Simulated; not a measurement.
**HfO₂ (slab): density, localisation and related maps**

Input

```
crystal:
  lattice:
    - [3.026, 0.0, 0.0]
    - [-1.513, 2.6205928718, 0.0]
    - [0.0, 0.0, 32.0]
  atoms:
    - { symbol: Hf, position: [0.0, 0.0, 0.5] }
    - { symbol: O, position: [0.3333333333, 0.6666666667, 0.537703125] }
    - { symbol: O, position: [0.3333333333, 0.6666666667, 0.462296875] }
  periodic: [true, true, false]
basis:
  ecutwfc: 420
kpoints:
  mp_grid: { grid: [12, 12, 1] }
hamiltonian:
  xc: pbe
  pseudopotentials: { kind: paw, paw: { folder: soft_1 } }
  dispersion: d3bj
scf:
  occupations: { method: gaussian, width: 0.02 }
output:
  forces: true
  stress: true
  eigenvalues: true
  write_density: true
  write_potential: true
  elf: true
  volumetric_format: npy
```

Run with:

```sh
dft run input.yaml --threads 1 --pin off --max-ram 3072MiB --backend cpu --events-out ev --progress --plain --runs-dir out
```

A point of a scan over the structure, not its minimum; not relaxed (largest force 0.7 eV/Å); PAW files of the earlier set (soft_1).

Level of theory: DFT PBE+D3(BJ), scalar-relativistic, plane waves, PAW.

The density is the valence pseudo-density of a PAW calculation; it isn't the true density close to the nuclei.

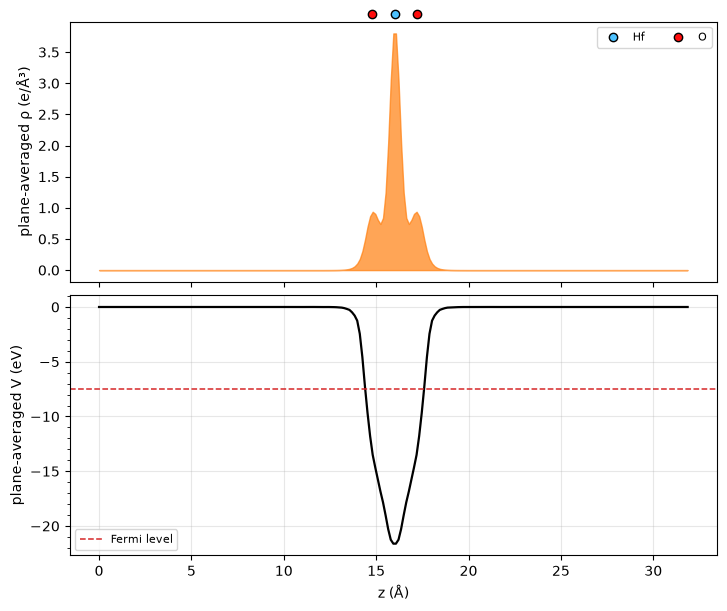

Figure 1. Plane average of the electrostatic potential energy of an electron and of the valence charge density (pseudo) across the slab. Circles mark the heights of the atoms.

### How far above the Fermi level of the calculation is the vacuum level?

7.5 eV. The slab has a gap, so the Fermi level lies inside it and this isn't a work function in the metallic sense.

### How thick is the slab, and how wide the vacuum?

The outermost nuclei are 2.4 Å apart, in 3 atomic planes; the vacuum between periodic images is 29.6 Å wide.

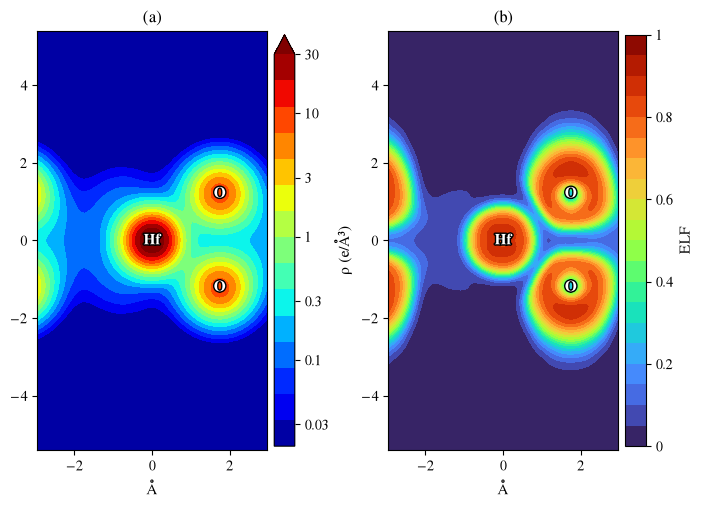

Figure 2. (a) valence pseudo-density; (b) electron localisation function on the (110) plane of the calculation cell, a cut from vacuum to vacuum.

### Interpret the plot.

Atoms in the plane: Hf and O.
Hf–O (2.12 Å): ρ is about 0.66 e/Å³ halfway; the ELF peaks at about 0.80 in the valence shell of O, 0.6 Å from its nucleus, and drops to about 0.20 between the two atoms; no localised pair shows between them.
The density dies away to nearly zero in the vacuum.
The features right at Hf lie inside the PAW spheres, where the map follows smoothed inner orbitals and isn't to be read closely.

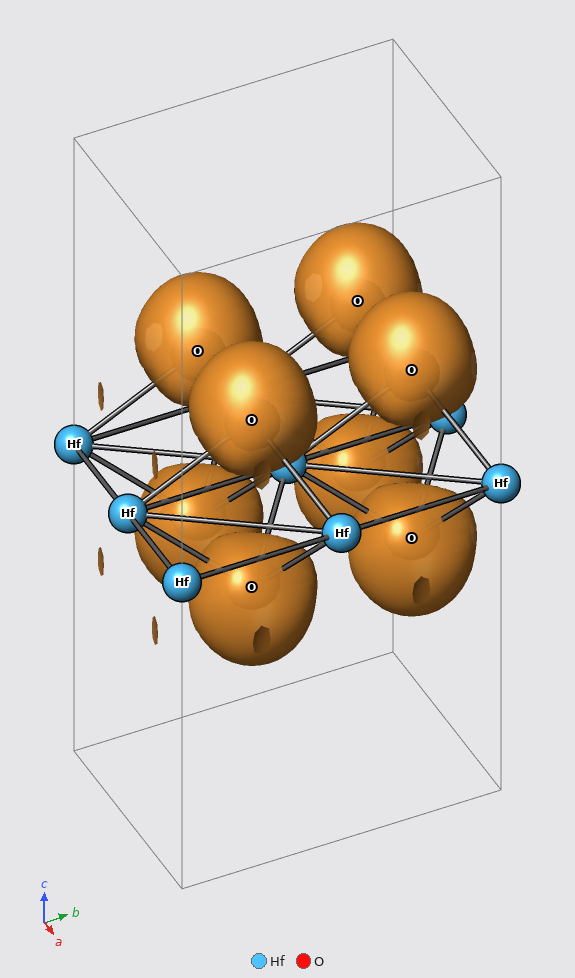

Figure 3. Isosurface of the electron localisation function at 0.7 (orange), seen slightly off an axis. Core shells and regions of very low density are left out. Sticks mark near contacts.

### Where are the electrons localised?

The ELF exceeds this value in two regions wrapped around O (the valence shell of each), counted in one cell of 3 atoms. Counts are for one cell; the picture repeats the cell along the surface. Along the contacts the grid gives the following. Hf–Hf (3.03 Å): the ELF is about 0.15 at the midpoint; no localised pair shows between them.

Timing: the PBE+D3(BJ) single point behind this (3 atoms in its input) took 18 s (wall time) on one thread of Arm Neoverse V1, with a peak memory of 0.45 GiB. The host was shared, so the time is rough. The program was a development build.
